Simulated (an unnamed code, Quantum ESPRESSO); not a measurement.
# Screening and band shifts of 1T-HgF2, 1 layer, part 4 of 5

Aim: how 1T-HgF2, 1 layer screens a field along its normal, and what the field does to its bands.

Quantum ESPRESSO 7.5; plane-wave DFT, PBE, GBRV ultrasoft pseudopotentials; geometry and cross-check by the unnamed code with PAW datasets.

So far. Step 6 (Self-consistent run: field 0.1 V/Å): The dipole goes from 0.0000 to 0.0162 e Å, 0.1620 e Å per V/Å. Step 7 (Potential by pp.x): The slope in the vacuum is 0.100 eV/Å for an applied 0.10 V/Å, as it should be.

### 8. SCF with pw.x: field 0.2 V/Å

File f2.in:

```
&control
  prefix = 'f2'
  outdir = './out'
  pseudo_dir = './pseudo'
  calculation = 'scf'
  tprnfor = .true.
  tefield = .true.
  dipfield = .true.
/
&system
  ibrav = 0
  nat = 3
  ntyp = 2
  ecutwfc = 40
  ecutrho = 200
  occupations = 'smearing'
  smearing = 'fd'
  degauss = 0.004
  edir = 3
  emaxpos = 0.97
  eopreg = 0.04
  eamp = 0.00388938
/
&electrons
  conv_thr = 1e-09
  mixing_beta = 0.4
  electron_maxstep = 120
  mixing_mode = 'plain'
  startingpot = 'file'
/
ATOMIC_SPECIES
  F   18.9984  f_pbe_v1.4.uspp.F.UPF
  Hg  200.5920  hg_pbe_v1.uspp.F.UPF
CELL_PARAMETERS angstrom
  3.68803176833140 -0.00000000000000 0.00000000000000
  -1.84401588416570 3.19392920133904 0.00000000000000
  0.00000000000000 0.00000000000000 19.19257585780000
ATOMIC_POSITIONS crystal
  F   0.666666666667 0.333333333333 0.447919250587
  Hg  -0.000000000000 -0.000000000000 0.499999960498
  F   0.333333333333 0.666666666667 0.552080788914
K_POINTS automatic
  12 12 1 0 0 0
```

The run is started by

```
cp -r out/f0.save out/f2.save
OMP_NUM_THREADS=1 mpirun -n 4 pw.x -nk 4 -in f2.in > f2.out
```

Log:

```text
[banner, memory and clock lines left out]
Program PWSCF v.7.5 starts
[...]
number of electrons       =        26.00
     number of Kohn-Sham states=           17
     kinetic-energy cutoff     =      40.0000  Ry
     charge density cutoff     =     200.0000  Ry
[...]
number of k points=    74  Fermi-Dirac smearing, width (Ry)=  0.0040
[...]
Dense  grid:    72991 G-vectors     FFT dimensions: (  32,  32, 180)
[...]
The initial density is read from file :
[...]
negative rho (up, down):  3.022E-04 0.000E+00
[...]
Starting wfcs are   17 randomized atomic wfcs
[...]
negative rho (up, down):  3.017E-04 0.000E+00
[...]
estimated scf accuracy    <       0.00247214 Ry
[...]
negative rho (up, down):  3.017E-04 0.000E+00
[...]
estimated scf accuracy    <       0.00225014 Ry
[...]
negative rho (up, down):  3.017E-04 0.000E+00
[...]
estimated scf accuracy    <       0.00000696 Ry
[...]
negative rho (up, down):  3.018E-04 0.000E+00
[...]
estimated scf accuracy    <       0.00000081 Ry
[...]
negative rho (up, down):  3.019E-04 0.000E+00
[...]
estimated scf accuracy    <       0.00000009 Ry
[...]
negative rho (up, down):  3.019E-04 0.000E+00
[...]
estimated scf accuracy    <       0.00000001 Ry
[...]
negative rho (up, down):  3.019E-04 0.000E+00
[...]
estimated scf accuracy    <          1.2E-09 Ry
[...]
negative rho (up, down):  3.020E-04 0.000E+00
[...]
Computed dipole along edir(3) :
        Dipole                0.0612 Ry au,          0.1557 Debye
        Dipole field          0.0005 Ry au,
        E field amplitude [Ha a.u.]:  3.8894E-03
        Potential amp.        0.2357 Ry
        Total length         34.8180 bohr
[...]
the Fermi energy is    -4.6611 ev
!    total energy              =    -204.98843206 Ry
     estimated scf accuracy    <          1.4E-10 Ry
     smearing contrib. (-TS)   =      -0.00000000 Ry
     internal energy E=F+TS    =    -204.98843205 Ry
[...]
one-electron contribution =    -932.04695040 Ry
     hartree contribution      =     477.33839279 Ry
     xc contribution           =     -57.71138193 Ry
     ewald contribution        =     307.43195297 Ry
     electric field correction =      -0.00044549 Ry
     convergence has been achieved in   8 iterations
     negative rho (up, down):  3.020E-04 0.000E+00
[...]
Total force =     0.005962     Total SCF correction =     0.000049
[...]
```

Read from the output:

```
free energy                          : -2789.0097 eV
Fermi energy                         : -4.661 eV
dipole along the normal              : 0.03242 e·Å
valence top, on the run's zero       : -5.604 eV
conduction bottom, on the run's zero : -3.838 eV
gap by band count                    : 1.766 eV
```

The dipole goes from 0.0000 to 0.0324 e Å, 0.1621 e Å per V/Å.

### 9. Electrostatic potential

File f2.pot.in:

```
&inputpp
  prefix = 'f2'
  outdir = './out'
  filplot = 'f2.pot.dat'
  plot_num = 11
/
```

The run is started by

```
OMP_NUM_THREADS=1 mpirun -n 4 pp.x -in f2.pot.in > f2.pot.out
```

Read from the output:

```
slope of the potential above                                          : 0.2000 eV/Å
upper vacuum line continued to the top atoms, over the valence top    : 8.098 eV
slope of the potential below                                          : 0.2000 eV/Å
lower vacuum line continued to the bottom atoms, over the valence top : 8.196 eV
```

The slope in the vacuum is 0.200 eV/Å for an applied 0.20 V/Å, as it should be.

### 10. Bands along a path: field 0.2 V/Å

File f2.bands.in:

```
&control
  prefix = 'f2.bands'
  outdir = './out'
  pseudo_dir = './pseudo'
  calculation = 'bands'
  tefield = .true.
  dipfield = .true.
/
&system
  ibrav = 0
  nat = 3
  ntyp = 2
  ecutwfc = 40
  ecutrho = 200
  occupations = 'smearing'
  smearing = 'fd'
  degauss = 0.004
  edir = 3
  emaxpos = 0.97
  eopreg = 0.04
  eamp = 0.00388938
  nbnd = 19
/
&electrons
  conv_thr = 1e-07
  mixing_beta = 0.4
  electron_maxstep = 120
  mixing_mode = 'local-TF'
/
ATOMIC_SPECIES
  F   18.9984  f_pbe_v1.4.uspp.F.UPF
  Hg  200.5920  hg_pbe_v1.uspp.F.UPF
CELL_PARAMETERS angstrom
  3.68803176833140 -0.00000000000000 0.00000000000000
  -1.84401588416570 3.19392920133904 0.00000000000000
  0.00000000000000 0.00000000000000 19.19257585780000
ATOMIC_POSITIONS crystal
  F   0.666666666667 0.333333333333 0.447919250587
  Hg  -0.000000000000 -0.000000000000 0.499999960498
  F   0.333333333333 0.666666666667 0.552080788914
K_POINTS crystal_b
4
  0.0000000000 0.0000000000 0.0000000000 14
  0.5000000000 0.0000000000 0.0000000000 14
  0.3333333333 0.3333333333 0.0000000000 14
  0.0000000000 0.0000000000 0.0000000000 1
```

The run is started by

```
cp -r out/f2.save out/f2.bands.save
cp out/f2.xml out/f2.bands.xml
OMP_NUM_THREADS=1 mpirun -n 4 pw.x -nk 4 -in f2.bands.in > f2.bands.out
```

Log:

```text
[banner, memory and clock lines left out]
Program PWSCF v.7.5 starts
[citation notice left out]

[...]
bravais-lattice index     =            0
     lattice parameter (alat)  =       6.9694  a.u.
     unit-cell volume          =    1525.6321 (a.u.)^3
     number of atoms/cell      =            3
     number of atomic types    =            2
     number of electrons       =        26.00
     number of Kohn-Sham states=           19
     kinetic-energy cutoff     =      40.0000  Ry
     charge density cutoff     =     200.0000  Ry
     Exchange-correlation= SLA  PW   PBE  PBE
                           (   1   4   3   4   0   0   0)

[...]
PseudoPot. # 1 for F  read from file:
     ./pseudo/f_pbe_v1.4.uspp.F.UPF
     Pseudo is Ultrasoft, Zval =  7.0
     Generated by new atomic code, or converted to UPF format
     Using radial grid of  799 points,  4 beta functions with:
                l(1) =   0
                l(2) =   0
                l(3) =   1
                l(4) =   1
     Q(r) pseudized with  8 coefficients,  rinner =    0.950   0.950   0.950

     PseudoPot. # 2 for Hg read from file:
     ./pseudo/hg_pbe_v1.uspp.F.UPF
     Pseudo is Ultrasoft + core correction, Zval = 12.0
     Generated by new atomic code, or converted to UPF format
     Using radial grid of  985 points,  6 beta functions with:
                l(1) =   0
                l(2) =   0
                l(3) =   1
                l(4) =   1
                l(5) =   2
                l(6) =   2
     Q(r) pseudized with  8 coefficients,  rinner =    2.000   2.000   2.000
                                                       2.000   2.000

     atomic species   valence    mass     pseudopotential
     F                 7.00    18.99840     F ( 1.00)
     Hg               12.00   200.59200     Hg( 1.00)

     No symmetry found

[...]
number of k points=    43  Fermi-Dirac smearing, width (Ry)=  0.0040
[...]
Dense  grid:    72991 G-vectors     FFT dimensions: (  32,  32, 180)

     Smooth grid:    51897 G-vectors     FFT dimensions: (  30,  30, 150)

     The potential is recalculated from file :
     ./out/f2.bands.save/charge-density

     negative rho (up, down):  3.020E-04 0.000E+00

     Adding external electric field

     Computed dipole along edir(3) :
        Dipole                0.0612 Ry au,          0.1557 Debye
        Dipole field          0.0005 Ry au,

        E field amplitude [Ha a.u.]:  3.8894E-03
        Potential amp.        0.2357 Ry
        Total length         34.8180 bohr

     Starting wfcs are   17 randomized atomic wfcs +    2 random wfcs

     Band Structure Calculation
     Davidson diagonalization with overlap

     ethr =  3.85E-10,  avg # of iterations = 40.7

     End of band structure calculation

          k = 0.0000 0.0000 0.0000 (  6367 PWs)   bands (ev):

   -26.4288 -26.0228 -10.7511 -10.7511 -10.1819  -9.1738  -9.1738  -7.5936
    -7.5176  -7.5176  -7.1437  -5.6041  -5.6041  -3.8382   0.7585   1.4605
     2.5089   3.1193   4.3854

          k = 0.0357 0.0206 0.0000 (  6435 PWs)   bands (ev):

   -26.4265 -26.0239 -10.7439 -10.7427 -10.1757  -9.1830  -9.1791  -7.7077
    -7.5160  -7.4212  -7.1370  -5.6239  -5.6094  -3.8069   0.7822   1.4799
     2.5263   3.1376   4.4051

[...]
```

Band numbers count within the set of bands kept for display. The electronic bands at the labelled points (eV, zero at the highest filled level of the SCF mesh; v1 is the highest filled band, c1 the lowest empty one):

```
point     v4     v3     v2     v1    c1    c2
    Γ  -1.91  -1.54   0.00   0.00  1.77  6.36
    M  -2.57  -1.71  -0.73  -0.16  4.46  8.19
    K  -1.98  -1.96  -0.64  -0.63  4.74  9.63
    Γ  -1.91  -1.54   0.00   0.00  1.77  6.36
```

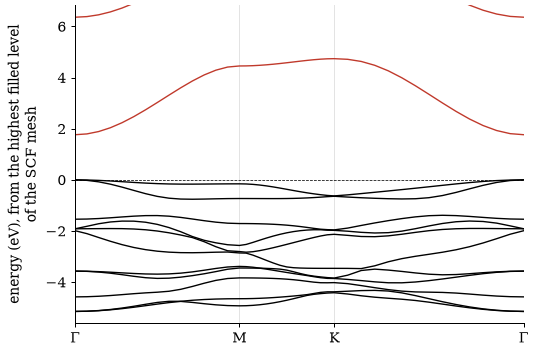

Electronic bands along the path; lines of filled and empty bands in two colours.

Upper empty bands that drop with the field can be states of the vacuum, held by the sawtooth; they depend on the cell's width.

Along this path the valence top lies at Γ and the conduction bottom at Γ.

### 11. SCF with pw.x: field 0.4 V/Å

f3.in, as its differences from the input of step 8:

```diff
@@ -1,3 +1,3 @@
 &control
-  prefix = 'f2'
+  prefix = 'f3'
   outdir = './out'
@@ -21,3 +21,3 @@
   eopreg = 0.04
-  eamp = 0.00388938
+  eamp = 0.00777876
 /
```

The run is started by

```
cp -r out/f0.save out/f3.save
OMP_NUM_THREADS=1 mpirun -n 4 pw.x -nk 4 -in f3.in > f3.out
```

Log:

```text
[banner, memory and clock lines left out]
Program PWSCF v.7.5 starts
[...]
number of electrons       =        26.00
     number of Kohn-Sham states=           17
     kinetic-energy cutoff     =      40.0000  Ry
     charge density cutoff     =     200.0000  Ry
[...]
number of k points=    74  Fermi-Dirac smearing, width (Ry)=  0.0040
[...]
Dense  grid:    72991 G-vectors     FFT dimensions: (  32,  32, 180)
[...]
The initial density is read from file :
[...]
negative rho (up, down):  3.022E-04 0.000E+00
[...]
Starting wfcs are   17 randomized atomic wfcs
[...]
negative rho (up, down):  3.003E-04 0.000E+00
[...]
estimated scf accuracy    <       0.00999610 Ry
[...]
negative rho (up, down):  3.004E-04 0.000E+00
[...]
estimated scf accuracy    <       0.00915306 Ry
[...]
negative rho (up, down):  3.005E-04 0.000E+00
[...]
estimated scf accuracy    <       0.00002739 Ry
[...]
negative rho (up, down):  3.008E-04 0.000E+00
[...]
estimated scf accuracy    <       0.00000370 Ry
[...]
negative rho (up, down):  3.011E-04 0.000E+00
[...]
estimated scf accuracy    <       0.00000046 Ry
[...]
negative rho (up, down):  3.012E-04 0.000E+00
[...]
estimated scf accuracy    <       0.00000005 Ry
[...]
negative rho (up, down):  3.013E-04 0.000E+00
[...]
estimated scf accuracy    <          6.9E-09 Ry
[...]
negative rho (up, down):  3.013E-04 0.000E+00
[...]
estimated scf accuracy    <          2.8E-09 Ry
[...]
negative rho (up, down):  3.013E-04 0.000E+00
[...]
Computed dipole along edir(3) :
        Dipole                0.1225 Ry au,          0.3114 Debye
        Dipole field          0.0010 Ry au,
        E field amplitude [Ha a.u.]:  7.7788E-03
        Potential amp.        0.4714 Ry
        Total length         34.8180 bohr
[...]
the Fermi energy is    -4.6309 ev
!    total energy              =    -204.98914666 Ry
     estimated scf accuracy    <          7.7E-11 Ry
     smearing contrib. (-TS)   =      -0.00000000 Ry
     internal energy E=F+TS    =    -204.98914666 Ry
[...]
one-electron contribution =    -932.04139164 Ry
     hartree contribution      =     477.33308569 Ry
     xc contribution           =     -57.71101111 Ry
     ewald contribution        =     307.43195297 Ry
     electric field correction =      -0.00178256 Ry
     convergence has been achieved in   9 iterations
     negative rho (up, down):  3.013E-04 0.000E+00
[...]
Total force =     0.011832     Total SCF correction =     0.000033
[...]
```

This step gave:

```
free energy                          : -2789.0194 eV
Fermi energy                         : -4.631 eV
dipole along the normal              : 0.06483 e·Å
valence top, on the run's zero       : -5.572 eV
conduction bottom, on the run's zero : -3.809 eV
gap by band count                    : 1.762 eV
```

The dipole goes from 0.0000 to 0.0648 e Å, 0.1621 e Å per V/Å.

### 12. Potential by pp.x

File f3.pot.in:

```
&inputpp
  prefix = 'f3'
  outdir = './out'
  filplot = 'f3.pot.dat'
  plot_num = 11
/
```

The run is started by

```
OMP_NUM_THREADS=1 mpirun -n 4 pp.x -in f3.pot.in > f3.pot.out
```

Read from the output:

```
slope of the potential above                                          : 0.4000 eV/Å
upper vacuum line continued to the top atoms, over the valence top    : 8.051 eV
slope of the potential below                                          : 0.4000 eV/Å
lower vacuum line continued to the bottom atoms, over the valence top : 8.247 eV
```

The slope in the vacuum is 0.400 eV/Å for an applied 0.40 V/Å, as it should be.

Each curve counts from the valence top of its own run.

The runs together. Potential energy against z:

```
z (Å)  potential at 0 V/Å (eV)  potential at 0.1 V/Å (eV)  potential at 0.2 V/Å (eV)  potential at 0.4 V/Å (eV)
    0                     8.15                       7.73                       7.31                       6.48
    2                     8.15                       7.51                       6.88                       5.61
    4                     8.15                       7.71                       7.28                       6.41
    6                     8.14                       7.91                       7.68                       7.21
    8                     6.34                       6.29                       6.24                       6.14
   10                    -4.12                      -4.12                      -4.11                      -4.10
   12                     8.06                       8.18                       8.30                       8.54
   14                     8.15                       8.46                       8.78                       9.41
   16                     8.15                       8.66                       9.18                       10.2
   18                     8.15                       8.86                       9.58                       11.0
```

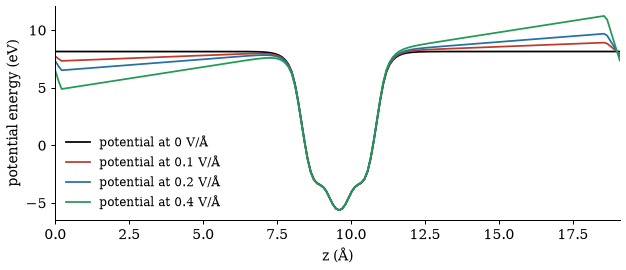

Potential energy against z.

### 13. Bands along a path: field 0.4 V/Å

f3.bands.in, as its differences from the input of step 10:

```diff
@@ -1,3 +1,3 @@
 &control
-  prefix = 'f2.bands'
+  prefix = 'f3.bands'
   outdir = './out'
@@ -20,3 +20,3 @@
   eopreg = 0.04
-  eamp = 0.00388938
+  eamp = 0.00777876
   nbnd = 19
```

The run is started by

```
cp -r out/f3.save out/f3.bands.save
cp out/f3.xml out/f3.bands.xml
OMP_NUM_THREADS=1 mpirun -n 4 pw.x -nk 4 -in f3.bands.in > f3.bands.out
```

Log:

```text
[banner, memory and clock lines left out]
Program PWSCF v.7.5 starts
[citation notice left out]

[...]
bravais-lattice index     =            0
     lattice parameter (alat)  =       6.9694  a.u.
     unit-cell volume          =    1525.6321 (a.u.)^3
     number of atoms/cell      =            3
     number of atomic types    =            2
     number of electrons       =        26.00
     number of Kohn-Sham states=           19
     kinetic-energy cutoff     =      40.0000  Ry
     charge density cutoff     =     200.0000  Ry
     Exchange-correlation= SLA  PW   PBE  PBE
                           (   1   4   3   4   0   0   0)

[...]
PseudoPot. # 1 for F  read from file:
     ./pseudo/f_pbe_v1.4.uspp.F.UPF
     Pseudo is Ultrasoft, Zval =  7.0
     Generated by new atomic code, or converted to UPF format
     Using radial grid of  799 points,  4 beta functions with:
                l(1) =   0
                l(2) =   0
                l(3) =   1
                l(4) =   1
     Q(r) pseudized with  8 coefficients,  rinner =    0.950   0.950   0.950

     PseudoPot. # 2 for Hg read from file:
     ./pseudo/hg_pbe_v1.uspp.F.UPF
     Pseudo is Ultrasoft + core correction, Zval = 12.0
     Generated by new atomic code, or converted to UPF format
     Using radial grid of  985 points,  6 beta functions with:
                l(1) =   0
                l(2) =   0
                l(3) =   1
                l(4) =   1
                l(5) =   2
                l(6) =   2
     Q(r) pseudized with  8 coefficients,  rinner =    2.000   2.000   2.000
                                                       2.000   2.000

     atomic species   valence    mass     pseudopotential
     F                 7.00    18.99840     F ( 1.00)
     Hg               12.00   200.59200     Hg( 1.00)

     No symmetry found

[...]
number of k points=    43  Fermi-Dirac smearing, width (Ry)=  0.0040
[...]
Dense  grid:    72991 G-vectors     FFT dimensions: (  32,  32, 180)

     Smooth grid:    51897 G-vectors     FFT dimensions: (  30,  30, 150)

     The potential is recalculated from file :
     ./out/f3.bands.save/charge-density

     negative rho (up, down):  3.013E-04 0.000E+00

     Adding external electric field

     Computed dipole along edir(3) :
        Dipole                0.1225 Ry au,          0.3114 Debye
        Dipole field          0.0010 Ry au,

        E field amplitude [Ha a.u.]:  7.7788E-03
        Potential amp.        0.4714 Ry
        Total length         34.8180 bohr

     Starting wfcs are   17 randomized atomic wfcs +    2 random wfcs

     Band Structure Calculation
     Davidson diagonalization with overlap

     ethr =  3.85E-10,  avg # of iterations = 39.7

     End of band structure calculation

          k = 0.0000 0.0000 0.0000 (  6367 PWs)   bands (ev):

   -26.4118 -25.9798 -10.7211 -10.7211 -10.1522  -9.1429  -9.1429  -7.5689
    -7.4887  -7.4887  -7.1087  -5.5718  -5.5718  -3.8094   0.3295   0.8175
     2.0258   3.3927   4.2411

          k = 0.0357 0.0206 0.0000 (  6435 PWs)   bands (ev):

   -26.4096 -25.9808 -10.7139 -10.7127 -10.1460  -9.1522  -9.1482  -7.6803
    -7.4871  -7.3960  -7.1009  -5.5916  -5.5772  -3.7782   0.3487   0.8405
     2.0455   3.4082   4.2614

[...]
```

Band numbers count within the set of bands kept for display. The electronic bands at the labelled points (eV, zero at the highest filled level of the SCF mesh; v1 is the highest filled band, c1 the lowest empty one):

```
point     v4     v3     v2     v1    c1    c2    c3
    Γ  -1.92  -1.54   0.00   0.00  1.76  5.90  6.39
    M  -2.57  -1.71  -0.73  -0.16  4.45  8.18  9.15
    K  -1.99  -1.95  -0.65  -0.62  4.74  9.60  9.86
    Γ  -1.92  -1.54   0.00   0.00  1.76  5.90  6.39
```

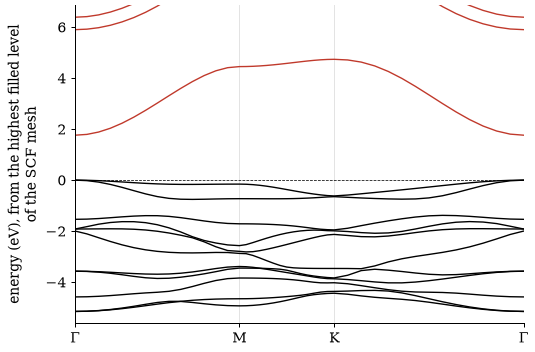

Electronic bands along the path; lines of filled and empty bands in two colours.

Upper empty bands that drop with the field can be states of the vacuum, held by the sawtooth; they depend on the cell's width.

Along this path the valence top lies at Γ and the conduction bottom at Γ.

[end of part 4 of 5]

[Logs are printed without paths, hosts, clocks, repeated set-up lines and the standing remarks that a program may print on its own settings, such as how far it seeks lower states.]

[Hosts, paths, dates, database ids (printed as entryN), source tags and the programs' standing remarks are cut or masked in the printed files.]

[Maps of the electrostatic potential energy from the unnamed code leave out the sawtooth potential of an applied field or a dipole correction, so their vacuum need not be flat; planar profiles and work functions include it.]
